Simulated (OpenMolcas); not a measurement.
# One shape, several levels: AlH2BrF− (SMILES [F][AlH2-][Br])

We compute a comparison of 3 runs (HF/STO-3G, B3LYP/6-31G*) of AlH2BrF−. 

The calculation is run with OpenMolcas 26.06.

13 further runs of the same task are left out: 6 for a known fault of the program, 1 that didn't finish, 6 set aside as unsound or not needed.

## 1. The system as given

AlH2BrF− has 5 atoms, charge -1, and is taken as a singlet. As SMILES, `[F][AlH2-][Br]`. The shape comes from GFN2-xTB, which is rough for such elements, and wasn't checked as a minimum.

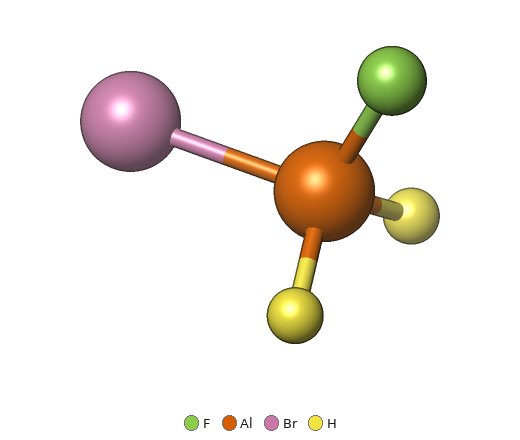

Viewed from a chosen angle; fluorine green, aluminium orange, bromine pink, hydrogen yellow.

## 2. Energy and forces at HF/STO-3G (run 1)

Input file mol.xyz:

```xyz
5

F     -1.213430     0.305530     1.207960
Al    -0.128150     0.082510    -0.066010
Br     1.755180    -1.067620     0.637910
H     -0.796400    -0.806870    -1.191340
H      0.382800     1.486460    -0.588530
```

Input file test.inp:

```
>>> EXPORT MOLCAS_PRINT=2
&GATEWAY
BasLib=$CurrDir
Coord=mol.xyz
Basis=STO-3G
Group=NoSym
&SEWARD
&SCF
Charge=-1
Thresholds=1e-10 1e-07 1e-07 1e-05
PrOrbitals=0
&ALASKA
```

The basis set STO-3G is read from a file made from the Basis Set Exchange's data (not shown).

Started as:

```bash
export MOLCAS_MEM=1860
pymolcas test.inp > test.log
```

Log:

```text
--- Start Module: gateway ---
[...]
--- Stop Module: gateway /rc=_RC_ALL_IS_WELL_ ---
[...]
      Basis functions           34
[...]
--- Start Module: scf ---
[...]
       Convergence after  13 Iterations
[...]
::    Total SCF energy                              -2882.8934058493
[...]
      Total spin, S                                     0.0000000000
[...]
      Total electronic charge=   60.000000
      Total            charge=   -1.000000
[...]
      Dipole Moment (debye):
      Origin of the operator (angstrom)=    0.8792   -0.5952    0.5493
                   X=  2.0058E+00               Y= -1.3722E+00               Z=  1.2877E+00           Total=  2.7503E+00
      Center of Charge (angstrom)
[...]
--- Stop Module: scf /rc=_RC_ALL_IS_WELL_ ---
--- Start Module: alaska ---
[...]
 *              Molecular gradients               *
 **************************************************
  Irreducible representation: a
 ------------------------------------------------------------------------------------------
                              X                       Y                       Z
 ------------------------------------------------------------------------------------------
  F1               -2.10116472755573E-02    6.00418034016936E-03    1.83119087796140E-02
  AL2               1.66817473540011E-02   -1.38979023843167E-02    1.92356207611937E-02
  BR3               7.39178967185339E-03   -3.42780752374949E-03   -1.06322426450678E-03
  H4               -1.49947021296994E-02   -2.04279978819155E-02   -2.50945509089142E-02
  H5                1.19328123795079E-02    3.17495274498327E-02   -1.13897543674120E-02
 ------------------------------------------------------------------------------------------
--- Stop Module: alaska /rc=_RC_ALL_IS_WELL_ ---
[...]
```

It took 2.3 s on 1 thread of Arm Neoverse V1, shared host; peak memory 0.37 GiB.

## 3. Energy and forces at B3LYP/6-31G(d) (spherical functions) (run 2)

Input file run.inp:

```
* AlBrFH2 Kohn-Sham DFT
&GATEWAY
BasLib=$CurrDir
Coord
5
angstrom
F       -1.213430       0.305530       1.207960
Al      -0.128150       0.082510      -0.066010
Br       1.755180      -1.067620       0.637910
H       -0.796400      -0.806870      -1.191340
H        0.382800       1.486460      -0.588530
Basis=6-31Gs
Group=NoSym
&SEWARD
GridInput
Grid=UltraFine
End of Grid
&SCF
Charge=-1
KSDFT=B3LYP
Thresholds=1e-10 1e-07 1e-07 1e-05
PrOrbitals=0
&ALASKA
```

The basis set 6-31G* is read from a file made from the Basis Set Exchange's data (not shown).

Started as:

```bash
export MOLCAS_MEM=1860
pymolcas run.inp > run.log
```

Log:

```text
--- Start Module: gateway ---
[...]
--- Stop Module: gateway /rc=_RC_ALL_IS_WELL_ ---
[...]
      Basis functions           68
[...]
--- Start Module: scf ---
[...]
       Convergence after  16 Iterations
[...]
::    Total KS-DFT energy                           -2917.5496248062
[...]
      Total spin, S                                     0.0000000000
[...]
      Total electronic charge=   60.000000
      Total            charge=   -1.000000
[...]
      Dipole Moment (debye):
      Origin of the operator (angstrom)=    0.8792   -0.5952    0.5493
                   X=  2.7068E+00               Y= -1.7452E+00               Z=  1.3452E+00           Total=  3.4903E+00
      Center of Charge (angstrom)
[...]
--- Stop Module: scf /rc=_RC_ALL_IS_WELL_ ---
[...]
--- Start Module: alaska ---
[...]
 *              Molecular gradients               *
 **************************************************
  Irreducible representation: a
 ------------------------------------------------------------------------------------------
                              X                       Y                       Z
 ------------------------------------------------------------------------------------------
  F1                3.76040162739955E-03   -5.35930546918806E-05   -7.07958324475833E-03
  AL2               1.27487184750237E-02   -7.74318581432176E-03    3.92073634852608E-03
  BR3              -1.74739434588354E-02    1.11116968694773E-02   -8.00858850653796E-03
  H4                4.72810987809780E-03    6.65196479639674E-03    7.77682924443068E-03
  H5               -3.76328652167213E-03   -9.96688279691504E-03    3.39060615832310E-03
 ------------------------------------------------------------------------------------------
--- Stop Module: alaska /rc=_RC_ALL_IS_WELL_ ---
[...]
```

Wall time 18 s (1 thread of Arm Neoverse V1, shared host); peak memory 0.41 GiB.

## 4. Energy and gradient at B3LYP/6-31G(d) (Cartesian functions) (run 3)

Input file job.input:

```
&GATEWAY
 BasLib = $CurrDir
 Coord
 5
 angstrom
 F       -1.213430       0.305530       1.207960
 Al      -0.128150       0.082510      -0.066010
 Br       1.755180      -1.067620       0.637910
 H       -0.796400      -0.806870      -1.191340
 H        0.382800       1.486460      -0.588530
 Basis = 6-31Gs
 Group = NoSym

&SEWARD
 GridInput
 Grid=UltraFine
 End of Grid

&SCF
 Charge = -1
 KSDFT = B3LYP
 Thresholds = 1e-10 1e-07 1e-07 1e-05
 PrOrbitals = 1

&ALASKA
```

The basis set 6-31G* is read from a file made from the Basis Set Exchange's data (not shown).

Started as:

```bash
export MOLCAS_MEM=1860
pymolcas job.input > job.log
```

Log:

```text
--- Start Module: gateway ---
[...]
--- Stop Module: gateway /rc=_RC_ALL_IS_WELL_ ---
[...]
      Basis functions           73
[...]
--- Start Module: scf ---
[...]
       Convergence after  18 Iterations
[...]
::    Total KS-DFT energy                           -2917.5609665930
[...]
      Total spin, S                                     0.0000000000
[...]
      Total electronic charge=   60.000000
      Total            charge=   -1.000000
[...]
      Dipole Moment (debye):
      Origin of the operator (angstrom)=    0.8792   -0.5952    0.5493
                   X=  2.7106E+00               Y= -1.7466E+00               Z=  1.3428E+00           Total=  3.4930E+00
      Center of Charge (angstrom)
[...]
--- Stop Module: scf /rc=_RC_ALL_IS_WELL_ ---
[...]
--- Start Module: alaska ---
[...]
 *              Molecular gradients               *
 **************************************************
  Irreducible representation: a
 ------------------------------------------------------------------------------------------
                              X                       Y                       Z
 ------------------------------------------------------------------------------------------
  F1                3.30650469784999E-03   -1.17069955063442E-05   -6.35077347623358E-03
  AL2               1.34157199152209E-02   -7.91681378653664E-03    3.27997086709964E-03
  BR3              -1.76769184427243E-02    1.12061093592182E-02   -7.97234711821471E-03
  H4                4.68893534905135E-03    6.60412530245447E-03    7.69712606004846E-03
  H5               -3.73424151941681E-03   -9.88171387969050E-03    3.34602366727133E-03
 ------------------------------------------------------------------------------------------
--- Stop Module: alaska /rc=_RC_ALL_IS_WELL_ ---
[...]
```

It took 21 s on 1 thread of Arm Neoverse V1, shared host; peak memory 0.42 GiB.

## 5. Overview of the runs

```
run                               level  integration grid  Cartesian functions   energy (Eh)  HOMO energy (eV)  LUMO energy (eV)  HOMO–LUMO gap (eV)  wall time
  1                           HF/STO-3G                 –                   no  -2882.893406             -1.41             18.99               20.40      2.3 s
  2  B3LYP/6-31G* (spherical functions)         UltraFine                   no  -2917.549625             -2.11              5.59                7.71       18 s
  3  B3LYP/6-31G* (Cartesian functions)         UltraFine                  yes  -2917.560967             -2.12              5.56                7.68       21 s
```

## 6. Results

```
                                                    quantity           value
                                         run 3: total energy  -2917.56097 Eh
                                          run 3: HOMO energy        -2.12 eV
                                          run 3: LUMO energy         5.56 eV
run 3: HOMO–LUMO gap (to an unbound level, set by the basis)         7.68 eV
                             run 3: largest force on an atom      1.152 eV/Å
```

The HOMO–LUMO gap runs from 7.68 eV (B3LYP/6-31G*) to 20.40 eV (HF/STO-3G). The two ends differ in method and basis. The empty levels of an anion lie above zero and hang on the basis. In run 1 the basis is minimal, so the values are rough. All runs together took 41 s, the longest 21 s.
